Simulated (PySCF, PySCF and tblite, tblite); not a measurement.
# C₆H₁₁NO: conformers and averaged spectra, part 2 of 2

PySCF and tblite. Atoms count from 0. The steps go on from the part before.

### 7 Shieldings, conformer 2: wB97X-D/pcSseg-1 in chloroform

The job: settings as JSON, then the geometry in Å.

```
{"job": {"xc": "wB97X-D", "basis": "pcSseg-1", "solvent": "chloroform", "kind": "nmr", "pop": false}, "charge": 0, "multiplicity": 1}
C      2.984093    -0.071572    -0.255913
C      2.124293    -0.858712     0.719980
O      2.649459    -1.526343     1.593758
C      0.670458    -0.795931     0.597668
C      0.014259    -0.062531    -0.342359
N     -1.325236     0.079006    -0.476068
C     -2.211513    -0.622694     0.414429
C     -1.892343     0.698397    -1.645252
H      2.806328     1.010922    -0.154659
H      4.036240    -0.283740    -0.031766
H      2.774812    -0.350251    -1.300852
H      0.133183    -1.391507     1.338231
H      0.590490     0.500947    -1.082930
H     -2.191289    -1.715624     0.247020
H     -3.239153    -0.266851     0.264971
H     -1.930476    -0.437881     1.462969
H     -2.313208    -0.042088    -2.351118
H     -2.697671     1.397706    -1.367074
H     -1.117651     1.267464    -2.176904
```

The log of the run:

```text
coarse grid: 15488 points
cycle   1  E = -364.8505198141  dE =  1.291e+00  |g| = 8.553e-01  |ddm| = 3.767e+00
cycle   2  E = -364.7206957754  dE =  1.298e-01  |g| = 1.251e+00  |ddm| = 2.192e+00
cycle   3  E = -365.0018399476  dE = -2.811e-01  |g| = 7.067e-02  |ddm| = 1.423e+00
cycle   4  E = -365.0030984501  dE = -1.259e-03  |g| = 4.135e-02  |ddm| = 9.076e-02
cycle   5  E = -365.0035529244  dE = -4.545e-04  |g| = 1.227e-02  |ddm| = 4.789e-02
cycle   6  E = -365.0036002166  dE = -4.729e-05  |g| = 5.142e-03  |ddm| = 1.880e-02
cycle   7  E = -365.0036144728  dE = -1.426e-05  |g| = 2.138e-03  |ddm| = 1.244e-02
cycle   8  E = -365.0036171005  dE = -2.628e-06  |g| = 6.616e-04  |ddm| = 6.748e-03
final grid: 148544 points
cycle   9  E = -365.0636552584  dE = -2.274e-04  |g| = 5.377e-03  |ddm| = 4.685e-02
cycle  10  E = -365.0636594871  dE = -4.229e-06  |g| = 4.662e-03  |ddm| = 9.907e-03
cycle  11  E = -365.0636637709  dE = -4.284e-06  |g| = 9.901e-04  |ddm| = 3.552e-03
cycle  12  E = -365.0636639971  dE = -2.262e-07  |g| = 4.448e-04  |ddm| = 1.339e-03
cycle  13  E = -365.0636640441  dE = -4.697e-08  |g| = 7.596e-05  |ddm| = 6.002e-04
cycle  14  E = -365.0636640462  dE = -2.106e-09  |g| = 4.369e-05  |ddm| = 1.559e-04
cycle  15  E = -365.0636640466  dE = -4.522e-10  |g| = 1.577e-05  |ddm| = 8.057e-05
converged SCF energy = -365.0636640466

GIAO shielding tensors (ppm)
atom      isotropic    diamagn.    paramagn.     s11        s22        s33       span
  0 C      157.610     251.458     -93.848    138.880    145.813    188.136     49.256
  1 C      -15.072     247.634    -262.707    -92.494    -56.090    103.366    195.860
  2 O     -230.744     399.554    -630.298   -705.719   -298.274    311.760   1017.479
  3 C       81.204     260.101    -178.897     29.218     77.352    137.042    107.824
  4 C       23.168     259.054    -235.886    -73.349     25.477    117.378    190.727
  5 N      170.515     332.748    -162.233     99.180    196.982    215.383    116.203
  6 C      148.312     246.327     -98.015    127.867    134.518    182.551     54.684
  7 C      139.744     244.118    -104.374    107.281    127.338    184.612     77.331
  8 H       29.048      30.525      -1.477     25.343     29.296     32.506      7.163
  9 H       29.777      27.005       2.772     26.461     28.261     34.609      8.148
 10 H       29.010      30.057      -1.047     25.211     29.625     32.193      6.982
 11 H       26.633      35.614      -8.981     23.745     25.163     30.992      7.247
 12 H       24.233      36.194     -11.961     21.411     21.700     29.587      8.175
 13 H       28.800      29.883      -1.083     25.349     26.010     35.041      9.691
 14 H       28.728      29.089      -0.361     24.097     27.771     34.316     10.219
 15 H       28.586      31.138      -2.552     24.602     26.850     34.306      9.704
 16 H       28.278      28.273       0.005     24.436     25.738     34.660     10.224
 17 H       28.395      28.754      -0.359     24.335     26.259     34.591     10.257
 18 H       28.474      29.948      -1.474     24.389     27.356     33.678      9.289
```

It took 32 s on 1 thread of Arm Neoverse V2, shared host; peak memory 1.3 GiB.

In short: HOMO -7.77 eV, LUMO 1.04 eV; dipole 8.09 D.

### 8 Single-point energy, conformer 2: B3LYP/def2-SVPD in chloroform

The job, as its differences from that of step 7:

```diff
@@ -1,2 +1,2 @@
-{"job": {"xc": "wB97X-D", "basis": "pcSseg-1", "solvent": "chloroform", "kind": "nmr", "pop": false}, "charge": 0, "multiplicity": 1}
+{"job": {"xc": "B3LYP", "basis": "def2-SVPD", "solvent": "chloroform", "kind": "sp"}, "charge": 0, "multiplicity": 1}
 C      2.984093    -0.071572    -0.255913
```

The log of the run:

```text
coarse grid: 15488 points
cycle   1  E = -364.7664617876  dE =  9.075e-01  |g| = 8.408e-01  |ddm| = 9.535e+00
cycle   2  E = -364.2126703195  dE =  5.538e-01  |g| = 1.797e+00  |ddm| = 5.415e+00
cycle   3  E = -364.9099601996  dE = -6.973e-01  |g| = 2.125e-01  |ddm| = 4.505e+00
cycle   4  E = -364.9201331047  dE = -1.017e-02  |g| = 7.803e-02  |ddm| = 5.132e-01
cycle   5  E = -364.9216416668  dE = -1.509e-03  |g| = 1.234e-02  |ddm| = 1.576e-01
cycle   6  E = -364.9216719983  dE = -3.033e-05  |g| = 5.679e-03  |ddm| = 3.908e-02
cycle   7  E = -364.9216794822  dE = -7.484e-06  |g| = 1.477e-03  |ddm| = 1.247e-02
final grid: 148544 points
cycle   8  E = -364.9927298067  dE = -6.510e-05  |g| = 7.485e-03  |ddm| = 2.499e-01
cycle   9  E = -364.9927085392  dE =  2.127e-05  |g| = 1.269e-02  |ddm| = 3.539e-02
cycle  10  E = -364.9927418562  dE = -3.332e-05  |g| = 2.363e-03  |ddm| = 2.118e-02
cycle  11  E = -364.9927429946  dE = -1.138e-06  |g| = 1.794e-04  |ddm| = 3.602e-03
cycle  12  E = -364.9927429976  dE = -2.946e-09  |g| = 1.412e-04  |ddm| = 6.713e-04
cycle  13  E = -364.9927430023  dE = -4.708e-09  |g| = 4.297e-05  |ddm| = 2.927e-04
cycle  14  E = -364.9927430027  dE = -4.352e-10  |g| = 1.382e-05  |ddm| = 1.010e-04
converged SCF energy = -364.9927430027
```

It took 20 s on 1 thread of Arm Neoverse V2, shared host; peak memory 1 GiB.

In short: HOMO -5.90 eV, LUMO -0.99 eV; dipole 8.41 D.

### 9 Couplings, conformer 1: B3LYP/pcSseg-1+pcJ-1

The job: settings as JSON, then the geometry in Å.

```
{"job": {"xc": "B3LYP", "basis": {"default": "pcSseg-1", "H": "pcJ-1"}, "nuclei": ["H", "F", "P", "Si", "B"], "kind": "j"}, "charge": 0, "multiplicity": 1}
C      3.338438    -0.616780    -0.502909
C      2.249923     0.393974    -0.213487
O      2.530627     1.535590     0.114749
C      0.873501    -0.081078    -0.362410
C     -0.140976     0.798557    -0.134153
N     -1.467144     0.566341    -0.179999
C     -1.956683    -0.742510    -0.525248
C     -2.417902     1.642081    -0.069401
H      4.318198    -0.173382    -0.287177
H      3.197963    -1.528128     0.099628
H      3.299787    -0.920757    -1.561749
H      0.696602    -1.117564    -0.656013
H      0.157471     1.819867     0.129786
H     -1.766850    -0.990623    -1.586009
H     -3.038788    -0.792121    -0.345068
H     -1.467986    -1.511811     0.094335
H     -1.905091     2.550864     0.270892
H     -2.905585     1.866852    -1.035332
H     -3.207081     1.398634     0.661193
```

The log of the run:

```text
coarse grid: 15488 points
cycle   1  E = -364.9575902911  dE =  9.816e-01  |g| = 9.071e-01  |ddm| = 3.450e+00
cycle   2  E = -364.1939360751  dE =  7.637e-01  |g| = 2.045e+00  |ddm| = 4.792e+00
cycle   3  E = -365.1175478960  dE = -9.236e-01  |g| = 2.610e-01  |ddm| = 4.179e+00
cycle   4  E = -365.1319774224  dE = -1.443e-02  |g| = 1.137e-01  |ddm| = 3.582e-01
cycle   5  E = -365.1349546256  dE = -2.977e-03  |g| = 2.349e-02  |ddm| = 1.054e-01
cycle   6  E = -365.1350470249  dE = -9.240e-05  |g| = 1.400e-02  |ddm| = 2.852e-02
cycle   7  E = -365.1350884757  dE = -4.145e-05  |g| = 3.940e-03  |ddm| = 1.391e-02
cycle   8  E = -365.1350919442  dE = -3.468e-06  |g| = 1.059e-03  |ddm| = 4.595e-03
final grid: 148544 points
cycle   9  E = -365.2076640146  dE = -5.043e-05  |g| = 8.061e-03  |ddm| = 3.604e-02
cycle  10  E = -365.2076393836  dE =  2.463e-05  |g| = 1.361e-02  |ddm| = 1.750e-02
cycle  11  E = -365.2076774309  dE = -3.805e-05  |g| = 2.971e-03  |ddm| = 1.463e-02
cycle  12  E = -365.2076791445  dE = -1.714e-06  |g| = 1.856e-04  |ddm| = 3.219e-03
cycle  13  E = -365.2076791475  dE = -2.967e-09  |g| = 1.599e-04  |ddm| = 3.164e-04
cycle  14  E = -365.2076791532  dE = -5.679e-09  |g| = 4.510e-05  |ddm| = 1.555e-04
cycle  15  E = -365.2076791536  dE = -3.929e-10  |g| = 1.505e-05  |ddm| = 4.963e-05
converged SCF energy = -365.2076791536

Indirect spin-spin couplings (Hz)
  i      j    bonds     total        FC       PSO       DSO        SD
  8 H    9 H    2    -12.320   -12.182     2.500    -2.638         -
  8 H   10 H    2    -13.874   -13.753     2.468    -2.589         -
  8 H   11 H    4      0.990     1.207     1.304    -1.521         -
  8 H   12 H    5     -0.218    -0.037     0.806    -0.988         -
  9 H   10 H    2    -19.161   -19.142     2.356    -2.375         -
  9 H   11 H    4      0.359     0.191    -0.926     1.094         -
  9 H   12 H    5     -0.213    -0.039     0.852    -1.026         -
  9 H   13 H    7      0.208     0.232     0.098    -0.122         -
 10 H   11 H    4      0.200     0.088    -0.648     0.759         -
 10 H   12 H    5     -0.236    -0.068     0.788    -0.957         -
 10 H   13 H    7      0.251     0.235    -0.156     0.172         -
 10 H   15 H    7      0.189     0.202     0.055    -0.068         -
 10 H   17 H    7      0.226     0.307     0.327    -0.408         -
 11 H   12 H    3     13.088    13.801     2.123    -2.836         -
 11 H   13 H    5     -0.433    -0.662    -1.273     1.502         -
 11 H   15 H    5     -0.242    -0.639    -2.003     2.400         -
 11 H   16 H    5     -0.305    -0.083     1.026    -1.247         -
 11 H   17 H    5     -0.847    -0.680     0.768    -0.936         -
 11 H   18 H    5     -0.514    -0.341     0.898    -1.071         -
 12 H   13 H    4     -1.283    -0.974     1.360    -1.669         -
 12 H   14 H    4      1.228     1.509     1.617    -1.898         -
 12 H   15 H    4     -0.902    -0.573     1.367    -1.697         -
 12 H   17 H    4     -0.464    -0.308     0.650    -0.805         -
 12 H   18 H    4     -0.151     0.050     0.962    -1.163         -
 13 H   14 H    2    -13.555   -13.382     2.173    -2.346         -
 13 H   15 H    2    -13.798   -13.681     2.083    -2.201         -
 13 H   16 H    4     -0.341    -0.061     1.510    -1.790         -
 13 H   17 H    4     -0.648    -0.571     0.005    -0.082         -
 13 H   18 H    4     -0.785    -0.526     1.278    -1.537         -
 14 H   15 H    2    -15.023   -14.834     2.118    -2.307         -
 14 H   16 H    4      0.724     0.997     1.498    -1.771         -
 15 H   16 H    4      1.150     1.420     1.532    -1.802         -
 15 H   17 H    4     -1.407    -1.113     1.583    -1.877         -
 15 H   18 H    4      0.184     0.371     0.742    -0.929         -
 16 H   17 H    2    -14.554   -14.363     2.175    -2.366         -
 16 H   18 H    2    -15.001   -14.789     2.178    -2.391         -
 17 H   18 H    2    -11.438   -11.285     2.244    -2.397         -
```

Run time: 45 s. Hardware: 1 thread of Arm Neoverse V2, shared host; peak memory 1.2 GiB.

This run: HOMO -5.76 eV, LUMO -0.68 eV; dipole 5.16 D.

### 10 Couplings, conformer 2: B3LYP/pcSseg-1+pcJ-1

The job: settings as JSON, then the geometry in Å.

```
{"job": {"xc": "B3LYP", "basis": {"default": "pcSseg-1", "H": "pcJ-1"}, "nuclei": ["H", "F", "P", "Si", "B"], "kind": "j"}, "charge": 0, "multiplicity": 1}
C      2.984093    -0.071572    -0.255913
C      2.124293    -0.858712     0.719980
O      2.649459    -1.526343     1.593758
C      0.670458    -0.795931     0.597668
C      0.014259    -0.062531    -0.342359
N     -1.325236     0.079006    -0.476068
C     -2.211513    -0.622694     0.414429
C     -1.892343     0.698397    -1.645252
H      2.806328     1.010922    -0.154659
H      4.036240    -0.283740    -0.031766
H      2.774812    -0.350251    -1.300852
H      0.133183    -1.391507     1.338231
H      0.590490     0.500947    -1.082930
H     -2.191289    -1.715624     0.247020
H     -3.239153    -0.266851     0.264971
H     -1.930476    -0.437881     1.462969
H     -2.313208    -0.042088    -2.351118
H     -2.697671     1.397706    -1.367074
H     -1.117651     1.267464    -2.176904
```

The log of the run:

```text
coarse grid: 15488 points
cycle   1  E = -364.9453778289  dE =  9.887e-01  |g| = 9.163e-01  |ddm| = 3.475e+00
cycle   2  E = -362.0731338000  dE =  2.872e+00  |g| = 2.847e+00  |ddm| = 1.229e+01
cycle   3  E = -365.0495315560  dE = -2.976e+00  |g| = 5.092e-01  |ddm| = 1.225e+01
cycle   4  E = -365.1209024035  dE = -7.137e-02  |g| = 2.019e-01  |ddm| = 7.434e-01
cycle   5  E = -365.1276683973  dE = -6.766e-03  |g| = 1.226e-01  |ddm| = 2.458e-01
cycle   6  E = -365.1303910868  dE = -2.723e-03  |g| = 4.292e-02  |ddm| = 1.215e-01
cycle   7  E = -365.1308253101  dE = -4.342e-04  |g| = 1.174e-02  |ddm| = 4.560e-02
cycle   8  E = -365.1308544028  dE = -2.909e-05  |g| = 3.732e-03  |ddm| = 1.336e-02
cycle   9  E = -365.1308578773  dE = -3.474e-06  |g| = 7.954e-04  |ddm| = 5.742e-03
final grid: 148544 points
cycle  10  E = -365.2039564436  dE = -5.822e-05  |g| = 7.741e-03  |ddm| = 4.005e-02
cycle  11  E = -365.2039339418  dE =  2.250e-05  |g| = 1.285e-02  |ddm| = 1.664e-02
cycle  12  E = -365.2039686160  dE = -3.467e-05  |g| = 3.173e-03  |ddm| = 1.410e-02
cycle  13  E = -365.2039706303  dE = -2.014e-06  |g| = 2.402e-04  |ddm| = 3.343e-03
cycle  14  E = -365.2039706393  dE = -8.913e-09  |g| = 1.466e-04  |ddm| = 2.854e-04
cycle  15  E = -365.2039706441  dE = -4.834e-09  |g| = 3.510e-05  |ddm| = 1.327e-04
cycle  16  E = -365.2039706444  dE = -2.983e-10  |g| = 9.911e-06  |ddm| = 4.536e-05
converged SCF energy = -365.2039706444

Indirect spin-spin couplings (Hz)
  i      j    bonds     total        FC       PSO       DSO        SD
  8 H    9 H    2    -14.328   -14.226     2.381    -2.483         -
  8 H   10 H    2    -17.581   -17.578     2.293    -2.297         -
  8 H   11 H    4     -0.781    -0.526     1.229    -1.484         -
  8 H   12 H    5      0.295    -0.045    -1.701     2.042         -
  9 H   10 H    2    -13.758   -13.654     2.378    -2.482         -
  9 H   11 H    4      0.987     1.274     1.440    -1.728         -
  9 H   12 H    5     -0.229    -0.146     0.825    -0.909         -
 10 H   11 H    4     -0.687    -0.426     1.232    -1.493         -
 11 H   12 H    3     15.100    15.800     2.122    -2.823         -
 11 H   13 H    5     -0.514    -0.763    -1.344     1.593         -
 11 H   15 H    5     -0.298    -0.724    -2.108     2.534         -
 11 H   16 H    5     -0.916    -0.754     0.734    -0.897         -
 11 H   17 H    5     -0.456    -0.287     0.910    -1.080         -
 11 H   18 H    5     -0.333    -0.115     1.028    -1.247         -
 12 H   13 H    4     -1.126    -0.813     1.365    -1.678         -
 12 H   14 H    4      0.927     1.213     1.620    -1.906         -
 12 H   15 H    4     -0.837    -0.499     1.384    -1.722         -
 12 H   16 H    4     -0.367    -0.212     0.577    -0.731         -
 13 H   14 H    2    -13.426   -13.255     2.171    -2.342         -
 13 H   15 H    2    -13.949   -13.833     2.075    -2.191         -
 13 H   16 H    4     -0.646    -0.580    -0.063    -0.002         -
 13 H   17 H    4     -0.624    -0.371     1.228    -1.481         -
 13 H   18 H    4     -0.450    -0.167     1.510    -1.793         -
 14 H   15 H    2    -15.101   -14.910     2.124    -2.315         -
 14 H   18 H    4      0.756     1.029     1.482    -1.755         -
 15 H   16 H    4     -1.414    -1.119     1.591    -1.886         -
 15 H   17 H    4      0.335     0.531     0.808    -1.003         -
 15 H   18 H    4      1.261     1.530     1.538    -1.807         -
 16 H   17 H    2    -11.364   -11.209     2.233    -2.388         -
 16 H   18 H    2    -14.335   -14.152     2.157    -2.340         -
 17 H   18 H    2    -15.138   -14.928     2.161    -2.370         -
```

Run time: 44 s. Hardware: 1 thread of Arm Neoverse V2, shared host; peak memory 1.2 GiB.

Key values: HOMO -5.86 eV, LUMO -0.80 eV; dipole 6.39 D.

### 11 The ensemble: properties at wB97X-D/pcSseg-1 in chloroform

The job: settings as JSON, then the geometry in Å.

```
{"job": {"study": "conf", "smiles": "CC(=O)/C=C/N(C)C", "search": {"seed": 7387, "n_embed": 90, "ff_keep": 18, "window": 3.0, "nmax": 8, "temps": [250, 273.15, 298.15, 323.15, 373.15], "t_ref": 298.15, "order": 0.0005, "geom": true}, "level": {"nmr": {"xc": "wB97X-D", "basis": "pcSseg-1", "solvent": "chloroform"}, "sp": {"xc": "B3LYP", "basis": "def2-SVPD", "solvent": "chloroform"}, "j": {"xc": "B3LYP", "basis": {"default": "pcSseg-1", "H": "pcJ-1"}, "nuclei": ["H", "F", "P", "Si", "B"], "top": 4}}, "kind": "conf"}, "charge": 0, "multiplicity": 1}
C      3.338438    -0.616780    -0.502909
C      2.249923     0.393974    -0.213487
O      2.530627     1.535590     0.114749
C      0.873501    -0.081078    -0.362410
C     -0.140976     0.798557    -0.134153
N     -1.467144     0.566341    -0.179999
C     -1.956683    -0.742510    -0.525248
C     -2.417902     1.642081    -0.069401
H      4.318198    -0.173382    -0.287177
H      3.197963    -1.528128     0.099628
H      3.299787    -0.920757    -1.561749
H      0.696602    -1.117564    -0.656013
H      0.157471     1.819867     0.129786
H     -1.766850    -0.990623    -1.586009
H     -3.038788    -0.792121    -0.345068
H     -1.467986    -1.511811     0.094335
H     -1.905091     2.550864     0.270892
H     -2.905585     1.866852    -1.035332
H     -3.207081     1.398634     0.661193
```

The log of the run:

```text
conformer  sym    E(xTB)   E(DFT)   G(298.15 K)  weight  dipole/D
    1     C1      0.000    0.000    0.000   0.6987    6.636
    2     C1      1.983    0.122    0.498   0.3013    8.412

mean shielding (ppm) by class
class atoms           250 K   273.15 K   298.15 K   323.15 K   373.15 K
  0 C  0            154.016    154.076    154.133    154.185    154.274
  1 C  1            -14.802    -14.807    -14.811    -14.815    -14.822
  2 O  2           -184.867   -185.632   -186.368   -187.027   -188.165
  3 C  3             86.407     86.321     86.237     86.162     86.033
  4 C  4             24.291     24.272     24.254     24.238      24.21
  5 N  5            167.856      167.9    167.943    167.981    168.047
  6 C  6,7          143.883    143.885    143.887     143.89    143.893
  7 H  8,9,10         29.31      29.31     29.309     29.309     29.308
  8 H  11            26.518      26.52     26.522     26.524     26.527
  9 H  12            23.875     23.881     23.887     23.892     23.901
 10 H  13,14,15      28.523     28.523     28.523     28.524     28.524
```

The search (ETKDG and KDG, MMFF94s, GFN2-xTB) embedded 90 structures, kept 2 distinct ones after the force field and 2 after xTB; 2 were carried on (window 3.0 kcal/mol at the search's own energies). Energies: B3LYP/def2-SVPD in chloroform with D3(BJ).

The conformers at 298 K:

```tsv
no.	group	mirror pair	ΔE xTB	ΔE DFT	ΔG	weight (%)	μ (D)	O2–C1–C3–C4 (°)	C3–C4–N5–C6 (°)	A, B, C (GHz)
1	C1	no	0.00	0.00	0.00	69.9	6.64	1	-1	4.80, 0.97, 0.82
2	C1	no	1.98	0.12	0.50	30.1	8.41	179	-2	4.57, 0.98, 0.82
```

Energies in kcal/mol. ΔG holds xTB vibrations and rotation, symmetry numbers and mirror pairs.

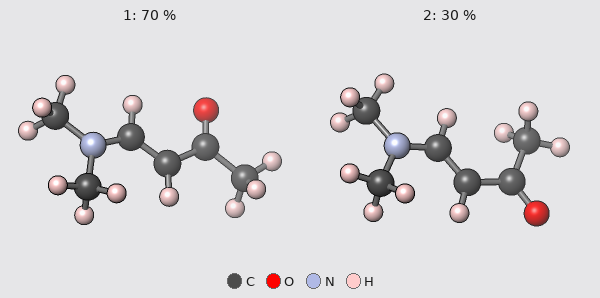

The conformers with their weights.

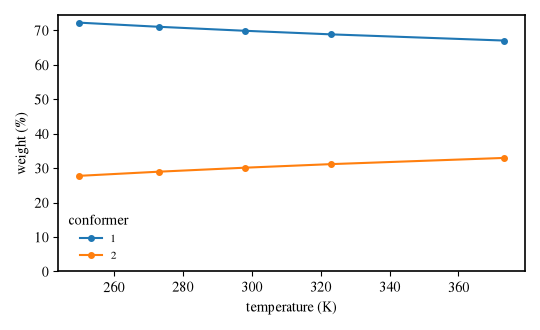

Weights against temperature.

How the weights hang on the way they are made:

```tsv
scheme	1	2	mean μ (D)
DFT free energy	70	30	7.17
DFT energy, symmetry counted	55	45	7.43
DFT energy alone	55	45	7.43
xTB energy, symmetry counted	97	3	6.70
xTB free energy	98	2	6.67
lowest conformer only	100	0	6.64
equal weights	50	50	7.52
```

Shifts against references run at the same level (15N NH3 266.2, 17O H2O 339.6, 1H TMS 31.36, 13C TMS 185.3 ppm of shielding), by class of atoms, at 298 K:

```tsv
atoms	environment	no. 1	no. 2	average
C1	ketone carbonyl carbon	200.0	200.3	200.1
C4	alkene carbon bearing nitrogen	160.6	162.1	161.0
C3	β carbon of an enol-ether or enamine type C=C	96.9	104.1	99.0
C6, C7	methyl carbon bonded to N	41.4	41.2	41.4
C0	methyl carbon α to a carbonyl	32.6	27.7	31.1
H12	hydrogen on an alkene carbon bearing nitrogen	7.62	7.13	7.47
H11	hydrogen on a β carbon of an enol-ether or enamine type C=C	4.89	4.73	4.84
H13, H14, H15 and 3 more	hydrogen on a methyl carbon bonded to N	2.85	2.82	2.84
H8, H9, H10	hydrogen on a methyl carbon α to a carbonyl	2.04	2.08	2.05
O2	ketone oxygen	506.9	570.4	526.0
N5	enamine nitrogen	99.4	95.7	98.3
```

Couplings (Hz, B3LYP/pcSseg-1+pcJ-1; one pair named for each class, the eight largest averages at most for each number of bonds), from conformers that hold 100 % of the weight:

```tsv
pair	bonds	no. 1	no. 2	average
H8–H9	2	-15.1	-15.2	-15.2
H13–H14	2	-13.9	-13.9	-13.9
H11–H12	3	13.1	15.1	13.7
```

Effective distances for nuclear Overhauser effects, ⟨r⁻⁶⟩^(−1/6) as a mean over all pairs of two classes, so longer than the nearest pair where a class holds remote atoms (Å): H12···H13 2.84; H11···H13 2.89; H8···H11 3.00; H8···H12 3.08; H11···H12 3.09.

### 12 Outcome

What follows sums up all 2 parts.

| quantity | value |
| --- | --- |
| conformers | 2; the first in weight is no. 1 (C1), 70 % at 298 K |
| root-mean-square dipole | 7.22 D |
| averaged 13C shifts (wB97X-D/pcSseg-1 in chloroform) | 200.1, 161.0, 99.0, 41.4, 31.1 ppm |
| averaged 1H shifts (wB97X-D/pcSseg-1 in chloroform) | 7.47, 4.84, 2.84, 2.05 ppm |

In words: At 298 K conformer 1 holds 70 % of the ensemble (72 % at 250 K, 67 % at 373 K). Among conformers over 5 %, C3 differs by 7.2 ppm, while the average moves by 0.4 ppm from 250 to 373 K. Where an open-chain amide-type bond turns slowly on the NMR time scale, such averages don't hold.
